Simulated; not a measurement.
**LuPd: single-point calculation**

System: LuPd (Pm-3m, 2 atoms in the cell).
Method: DFT r2SCAN, spin-orbit coupling, plane waves, PAW.

It belongs to a series of runs on one base structure; here: states of the whole zone by energy, transport at constant relaxation time. Figures and captions count atoms from 1; the log counts them from 0 in places.

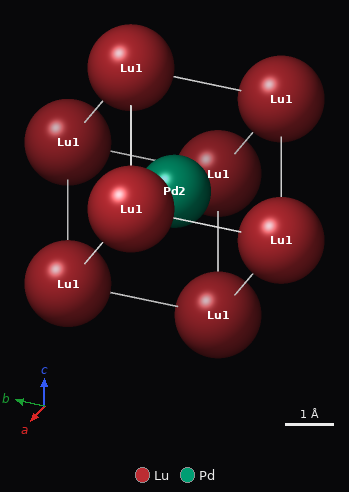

Figure 1. The input geometry (spheres-only view of the cell of the calculation, seen at an oblique angle; atoms are numbered from 1 in the order of the input).

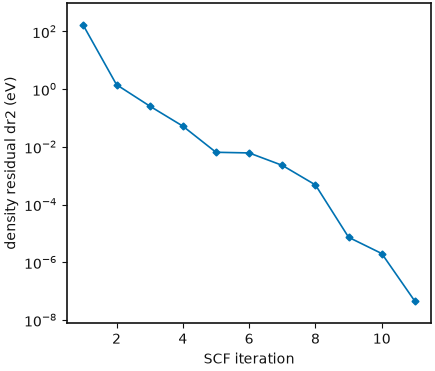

Figure 2. Convergence of the self-consistent field: density residual dr2 against the SCF iteration. The residual falls at every step.

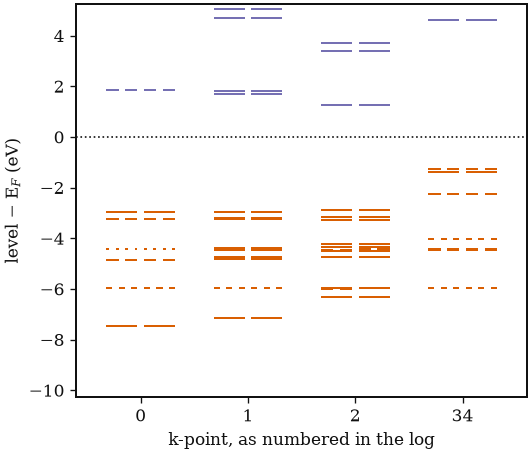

Figure 3. Kohn–Sham levels near the Fermi level (dotted) at the few k-points that the log prints; levels within 0.02 eV of each other stand side by side. The system is metallic on the full mesh.

The input that produced these results follows, with the program's output.

**The input**
```yaml
crystal:
  lattice:
    - [3.4149971882, 0.0, 0.0]
    - [0.0, 3.4149971882, 0.0]
    - [0.0, 0.0, 3.4149971882]
  atoms:
    - { symbol: Lu, position: [0.0, 0.0, 0.0] }
    - { symbol: Pd, position: [0.5, 0.5, 0.5] }
basis:
  ecutwfc: 500
  ecutrho_ratio: 4
kpoints:
  mp_grid: { grid: [8, 8, 8] }
hamiltonian:
  xc: r2scan
scf:
  occupations: { method: gaussian, width: 0.05 }
output:
  forces: true
  stress: true
  eigenvalues: true
  populations: true
  hubbard: { sites: [{ species: Lu, l: f }] }
  states_by_energy: { minimum_broadening: 0.05 }
magnetization:
  noncollinear: true
  spin_orbit: true
```

Command:
```bash
dft run input.yaml --threads 4 --pin off --max-ram 9216MiB --backend cpu --events-out ev --progress --plain --runs-dir out
```

**What the program printed**
```
Lu: projections on atomic orbitals take those of the free atom [Kr 4d10] 4f14 5s2 5p6 5d1 6s2, of charge +0.00 (hamiltonian.pseudopotentials.projection_atoms); the dataset's partial waves leave at most 6.8e-7 of an orbital's norm unspanned inside its sphere
Engine: dft, aarch64-unknown-linux-gnu
Pseudopotentials: kind: paw_fr
Pseudopotential: Lu, paw_fr, valence charge 25, recommended cutoff 500 eV (meta_gga), Lu.paw#standard-fr
Pseudopotential: Pd, paw_fr, valence charge 18, recommended cutoff 500 eV (meta_gga), Pd.paw#standard-fr
Functional definition: r2SCAN
  parameter k0 = 0.174
  parameter k1 = 0.065
  parameter a1 = 4.9479
  exchange = r2scan_x(k0 = k0, k1 = k1, a1 = a1)
  correlation = r2scan_c
non-collinear run that drives no moment, with spin-orbit: no starting moment large enough to seed its density (crystal.atoms[].spin), no starting occupations that ask for one, no magnetisation constraint and no magnetic field, so the semilocal B_xc is pinned to zero
Crystal: 2 atoms, lattice volume = 39.826 Å³
Basis set: ecut = 500 eV, 1021 PW (Γ), exchange–correlation on 100×100×100 points (64 copies of the dense FFT grid, shifted against one another)
Bands: 52, of which v1, the nominal top of the filled ones, is band 43 counted from 1 (42 counted from 0)
Symmetry: 48 space group operations + 48 with time reversal
Magnetic group: BNS 221.93 (UNI 1595), of the structure as read, at distance tolerance 3.4e-5 Å
k-points: 35 of 512
Projection manifold: j_resolved (fully-relativistic pseudo-atomic orbitals)
Non-local potential: Lu, projectors of the file, l = 0: 3, l = 1: 4, l = 2: 4, l = 3: 6
Non-local potential: Pd, projectors of the file, l = 0: 2, l = 1: 4, l = 2: 4, l = 3: 2
PAW form: soft (Blöchl's): semilocal exchange-correlation on the pseudo side does not see the compensation charge
PAW frozen core: Lu, regenerated for the run's functional (the file was generated under x = pbe(κ = 0.804, μ = 0.2195149727645171), c = pbe(β = 0.06672455060314922))
PAW frozen core: Pd, regenerated for the run's functional (the file was generated under x = pbe(κ = 0.804, μ = 0.2195149727645171), c = pbe(β = 0.06672455060314922))
PAW one-centre angular grid: Lu, 974 points (default); XC on 224 Gauss nodes
PAW one-centre angular grid: Pd, 590 points (default); XC on 224 Gauss nodes
Initial density: superposition of atomic densities (chi_scale 0.1, normalization cell, long waves kept (reshape's long-wave potential 0.00 eV rms))
Initial wavefunctions: pseudopotential atomic-orbital guess
Functional: x = r2scan, c = r2scan; τ floored in thin density (d = 2e-4 eV/Å³)
SCF iter   1: F=—  HF=-21714.649922 eV  |F-HF|=—  |Δ(HF+E_count)|=         —  Δρ=4.79e-1  dr2=1.62e2  dr2_τ=1.47e0  dr2_m=0.00e0 (ungated)  ethr=3.10e-3  |M|=0.00e0 ∫|m|=0.00e0 μB  |m|>n=0.0e0 m-floor=0.0e0 τ_xc=0.0e0  β_m=0.30  ⟨swp⟩=9.4  Hψ=4982  notcnv=0
preconditioner: auto → Resta (q_TF=auto, 2.763 Å⁻¹)  ε∞=8.3  [insulator: Δε(μ)=0.065 eV  Ē_g=12.117 eV  σ=0.050 eV  W_gap=0.61  n_scr=18 (ndim 8)  ℏωp=32.8 eV  f_vac=0.000  D(μ)=3.36/eV (n_scr^D=32)  ε∞_Penn≈8.3]
spin=Noncollinear: Resta preconditioning applied to the charge; magnetization (m_x, m_y, m_z) channels mix plain (no charge-response kernel on spin).
SCF iter   2: F=—  HF=-21698.504097 eV  |F-HF|=—  |Δ(HF+E_count)|=    1.61e1  Δρ=7.14e-2  dr2=1.43e0  dr2_τ=1.21e0  dr2_m=0.00e0 (ungated)  ethr=3.10e-3  |M|=0.00e0 ∫|m|=0.00e0 μB  |m|>n=0.0e0 m-floor=0.0e0 τ_xc=0.0e0  β_m=0.29  ⟨swp⟩=5.2  Hψ=2766  notcnv=0  defer=134
preconditioner: auto → Kerker (q_TF=auto, 2.763 Å⁻¹)  [metal: Δε(μ)=0.013 eV  Ē_g=11.945 eV  σ=0.050 eV  W_gap=0.15  n_scr=18 (ndim 8)  ℏωp=33.8 eV  f_vac=0.000  D(μ)=1.89/eV (n_scr^D=18)]
spin=Noncollinear: Kerker preconditioning applied to the charge; magnetization (m_x, m_y, m_z) channels mix plain (no charge-response kernel on spin).
SCF iter   3: F=—  HF=-21699.030661 eV  |F-HF|=—  |Δ(HF+E_count)|=   5.27e-1  Δρ=3.85e-2  dr2=2.60e-1  dr2_τ=5.07e-3  dr2_m=0.00e0 (ungated)  ethr=3.10e-3  |M|=0.00e0 ∫|m|=0.00e0 μB  |m|>n=0.0e0 m-floor=0.0e0 τ_xc=0.0e0  β_m=0.39  ⟨swp⟩=3.5  Hψ=1932  notcnv=0  defer=122
SCF iter   4: F=—  HF=-21699.168031 eV  |F-HF|=—  |Δ(HF+E_count)|=   1.37e-1  Δρ=1.71e-2  dr2=5.23e-2  dr2_τ=1.82e-3  dr2_m=0.00e0 (ungated)  ethr=6.05e-4  |M|=0.00e0 ∫|m|=0.00e0 μB  |m|>n=0.0e0 m-floor=0.0e0 τ_xc=0.0e0  β_m=0.51  ⟨swp⟩=2.7  Hψ=1914  notcnv=0  defer=122
SCF iter   5: F=—  HF=-21699.237855 eV  |F-HF|=—  |Δ(HF+E_count)|=   6.98e-2  Δρ=5.00e-3  dr2=6.48e-3  dr2_τ=1.84e-4  dr2_m=0.00e0 (ungated)  ethr=1.22e-4  |M|=0.00e0 ∫|m|=0.00e0 μB  |m|>n=0.0e0 m-floor=0.0e0 τ_xc=0.0e0  β_m=0.70  ⟨swp⟩=3.6  Hψ=2195  notcnv=0  defer=122
SCF iter   6: F=—  HF=-21699.246216 eV  |F-HF|=—  |Δ(HF+E_count)|=   8.36e-3  Δρ=3.06e-3  dr2=6.15e-3  dr2_τ=2.02e-4  dr2_m=0.00e0 (ungated)  ethr=1.51e-5  |M|=0.00e0 ∫|m|=0.00e0 μB  |m|>n=0.0e0 m-floor=0.0e0 τ_xc=0.0e0  β_m=0.81  ⟨swp⟩=2.8  Hψ=2102  notcnv=0  defer=122
SCF iter   7: F=—  HF=-21699.245271 eV  |F-HF|=—  |Δ(HF+E_count)|=   9.46e-4  Δρ=1.67e-3  dr2=2.28e-3  dr2_τ=2.26e-5  dr2_m=0.00e0 (ungated)  ethr=1.43e-5  |M|=0.00e0 ∫|m|=0.00e0 μB  |m|>n=0.0e0 m-floor=0.0e0 τ_xc=0.0e0  β_m=0.90  ⟨swp⟩=2.5  Hψ=1562  notcnv=0  defer=122
SCF iter   8: F=—  HF=-21699.245052 eV  |F-HF|=—  |Δ(HF+E_count)|=   2.19e-4  Δρ=7.05e-4  dr2=4.79e-4  dr2_τ=4.36e-6  dr2_m=0.00e0 (ungated)  ethr=5.30e-6  |M|=0.00e0 ∫|m|=0.00e0 μB  |m|>n=0.0e0 m-floor=0.0e0 τ_xc=0.0e0  β_m=0.95  ⟨swp⟩=2.5  Hψ=1514  notcnv=0  defer=122
SCF iter   9: F=—  HF=-21699.244932 eV  |F-HF|=—  |Δ(HF+E_count)|=   1.20e-4  Δρ=1.72e-4  dr2=7.33e-6  dr2_τ=9.24e-8  dr2_m=0.00e0 (ungated)  ethr=1.11e-6  |M|=0.00e0 ∫|m|=0.00e0 μB  |m|>n=0.0e0 m-floor=0.0e0 τ_xc=0.0e0  β_m=0.95  ⟨swp⟩=2.0  Hψ=1515  notcnv=0  defer=122
SCF iter  10: F=—  HF=-21699.244927 eV  |F-HF|=—  |Δ(HF+E_count)|=   5.01e-6  Δρ=5.71e-5  dr2=2.00e-6  dr2_τ=2.67e-8  dr2_m=0.00e0 (ungated)  ethr=1.70e-8  |M|=0.00e0 ∫|m|=0.00e0 μB  |m|>n=0.0e0 m-floor=0.0e0 τ_xc=0.0e0  β_m=0.98  ⟨swp⟩=3.6  Hψ=2208  notcnv=0  defer=122
SCF iter  11: F=-21699.244927 eV  HF=-21699.244927 eV  |F-HF|=1.99e-8  |Δ(HF+E_count)|=   9.66e-8  Δρ=1.62e-5  dr2=4.44e-8  dr2_τ=2.64e-9  dr2_m=0.00e0 (ungated)  ethr=2.33e-10  |M|=0.00e0 ∫|m|=0.00e0 μB  |m|>n=0.0e0 m-floor=0.0e0 τ_xc=0.0e0  ⟨swp⟩=14.0  Hψ=6869  notcnv=0
SCF 1 converged in 11 iterations: F = -21699.244927 eV  dr2 = 4.44e-8
  greatest PAW one-centre occupation: 1.003 electrons in one spin orbital (limit 2), on the Pd atom at site 1 (counted from 0), in its partial waves of l = 0
NSCF: frozen V_eff on 8 k-points
SCF converged after 11 iterations
Magnetization: |M| = 0.0000 μB,  M = (+0.0000, +0.0000, +0.0000) μB
Absolute magnetization: 0.0000 μB (∫|m|)
  site 0: m = (+0.0000, +0.0000, +0.0000) μB, |m| = 0.0000 μB  (R = 1.22 Å)
  site 1: m = (+0.0000, +0.0000, +0.0000) μB, |m| = 0.0000 μB  (R = 1.22 Å)
Free energy (F): -21699.244927 eV
Harris-Foulkes:  -21699.244927 eV  (|F-HF|=1.99e-8)
Internal energy: -21699.243762 eV  (E = F + TS)
E sigma→0 (E₀):  -21699.244345 eV
Entropy (-TS):   -0.001165 eV (-0.582 meV/atom)
Fermi energy:    17.964447 eV
--- Per-component energies (eV) ---
  E_band       = -119.287643
  E_kinetic    = 936.981047
  E_local      = -8084.820626  (includes V_loc(G=0)·N_el)
  E_nonlocal   = 783.607477
  E_hartree    = 3362.075837
  E_xc         = -376.085184
  E_vxc        = -527.591012  (∫ρ·V_xc dr)
  E_paw        = -11122.790712  (= ΣΔE_a)
  E_vpaw       = 14.513017  (= ΣTr[D̂ρ^β])
  E_aug_tail   = 0.000113  (compensation charges beyond the density's cutoff)
  E_vtau       = 33.863057  (kinetic-family band-sum trace: ∫τ·v_τ [+ j·A + Jᵃ·Aᵃ] dr)
  E_ewald      = -7198.432303
  E_core_change = 0.220588  (= ΣΔE_core)
  E_smearing   = -0.001165  (= −TS)
  E_closure    = 0.000000  (closes the sum)
  Σ components = -21699.244927   (vs F -21699.244927, Δ=0.00e0)
--- Forces (eV/Å), atoms counted from 1 ---
  atom   1  Lu     0.00000000     0.00000000     0.00000000
  atom   2  Pd     0.00000000     0.00000000     0.00000000
  max |Σ_I F_I| component: 7.10e-29 eV/Å
--- Stress (GPa, compression-positive) ---
        0.087325      -0.000000       0.000000
       -0.000000       0.087325       0.000000
        0.000000       0.000000       0.087325
  P = ⅓ Tr σ = 0.0873 GPa (0.873 kbar)
--- Band table (eV; the first three rows and the last of 35) ---
  k-point 0: bands = ["-69.3757", "-69.3757", "-40.0112", "-40.0112", "-37.3109", "-37.3109", "-32.9084", "-32.9084", "-32.9084", "-32.9084", "-14.9811", "-14.9811", "-8.0830", "-8.0830", "-8.0830", "-8.0830", "10.5047", "10.5047", "12.0035", "12.0035", "12.0035", "12.0035", "12.0089", "12.0089", "13.0923", "13.0923", "13.0923", "13.0923", "13.5236", "13.5236", "13.5236", "13.5236", "13.5313", "13.5313", "13.5429", "13.5429", "14.7446", "14.7446", "14.7446", "14.7446", "15.0175", "15.0175", "19.8140", "19.8140", "19.8140", "19.8140", "23.9239", "23.9239", "23.9239", "23.9239", "24.3201", "24.3201"]
  k-point 1: bands = ["-69.3755", "-69.3755", "-40.0097", "-40.0097", "-37.3114", "-37.3114", "-32.9103", "-32.9103", "-32.9081", "-32.9081", "-14.9891", "-14.9891", "-8.1219", "-8.1219", "-8.0794", "-8.0794", "10.8014", "10.8014", "11.9949", "11.9949", "12.0025", "12.0025", "12.0032", "12.0032", "13.1393", "13.1393", "13.2382", "13.2382", "13.5100", "13.5100", "13.5307", "13.5307", "13.5318", "13.5318", "13.5765", "13.5765", "14.7264", "14.7264", "14.7698", "14.7698", "15.0194", "15.0194", "19.6435", "19.6435", "19.7873", "19.7873", "22.6471", "22.6471", "23.0121", "23.0121", "23.9857", "23.9857"]
  k-point 2: bands = ["-69.3752", "-69.3752", "-40.0060", "-40.0060", "-37.3124", "-37.3124", "-32.9149", "-32.9149", "-32.9074", "-32.9074", "-15.0085", "-15.0085", "-8.2133", "-8.2133", "-8.0707", "-8.0707", "11.6324", "11.6324", "11.9753", "11.9753", "11.9920", "11.9920", "12.0024", "12.0024", "13.2087", "13.2087", "13.4633", "13.4633", "13.5035", "13.5035", "13.5232", "13.5232", "13.6335", "13.6335", "13.7496", "13.7496", "14.6881", "14.6881", "14.7927", "14.7927", "15.0674", "15.0674", "19.2109", "19.2109", "19.2410", "19.2410", "21.3753", "21.3753", "21.6913", "21.6913", "23.7508", "23.7508"]
  k-point 34: bands = ["-69.3731", "-69.3731", "-39.9752", "-39.9752", "-37.3238", "-37.3238", "-32.9273", "-32.9273", "-32.9273", "-32.9273", "-15.1249", "-15.1249", "-8.3788", "-8.3788", "-8.3788", "-8.3788", "12.0061", "12.0061", "12.0075", "12.0075", "12.0075", "12.0075", "13.5152", "13.5152", "13.5183", "13.5183", "13.5496", "13.5496", "13.5496", "13.5496", "13.9408", "13.9408", "13.9543", "13.9543", "13.9543", "13.9543", "15.7280", "15.7280", "15.7280", "15.7280", "16.5837", "16.5837", "16.6995", "16.6995", "16.6995", "16.6995", "22.5795", "22.5795", "25.2516", "25.2516", "25.2516", "25.2516"]
--- Löwdin populations: 2 sites ---
  site symbol       q [e]
     0     Lu     25.3520
     1     Pd     17.2565
  spilling = 0.009105 (of n_electrons = 43.000000)
--- Occupation matrices: 1 shell (Löwdin-built; ε = 2.00e-2, provisional) ---
  Lu0 f_4F: site group Oh (m-3m)
  Lu0 f_4F spinor Tr n = 13.9928  λ = 0.999 0.999 0.999 0.999 0.999 0.999 0.999 0.999 1.000 1.000 1.000 1.000 1.000 1.000  [14× z3 0.14 (T1u 0.43) G3/2u(0.57)]
  Tr n, λ and their labels are of the run-group-symmetrised matrices; stabiliser: 96 of 96 elements of G0×{1,Θ} (closed), max defect 7.7e-15 at τ = 4.2e-3
```

**File populations.tsv**
```
# site	symbol	l	j	q
# orbitals = lowdin
# n_electrons = 43.000000
# spilling = 0.009105
# projection_atom_Lu: [Kr 4d10] 4f14 5s2 5p6 5d1 6s2
0	Lu	0_5S	0.5	1.982711
0	Lu	0_6S	0.5	1.003348
0	Lu	1_5P	0.5	1.995885
0	Lu	1_5P	1.5	3.987190
0	Lu	2_5D	1.5	0.936250
0	Lu	2_5D	2.5	1.453833
0	Lu	3_4F	2.5	5.997832
0	Lu	3_4F	3.5	7.994991
1	Pd	0_4S	0.5	1.987124
1	Pd	1_4P	0.5	1.994300
1	Pd	1_4P	1.5	3.987789
1	Pd	2_4D	1.5	3.758531
1	Pd	2_4D	2.5	5.528715
```

**Key numbers**

- outcome: converged
- space group (tolerance 0.01 Å): Pm-3m (221)
- electrons treated: 43
- free energy: −21699.2449 eV
- Fermi energy: 17.964 eV
- gap on the k-point mesh: none (metallic)
- net moment of the cell: 0.00 μB
- integrated absolute moment: 0.00 μB
- pressure: 0.09 GPa
- largest force (length of the vector): under 0.001 eV/Å
- hardware: 4 threads of Arm Neoverse V1, 24 GiB of memory available, shared host
- wall time: 7.3 min (CPU time 28 min)
- peak memory: 1.2 GiB
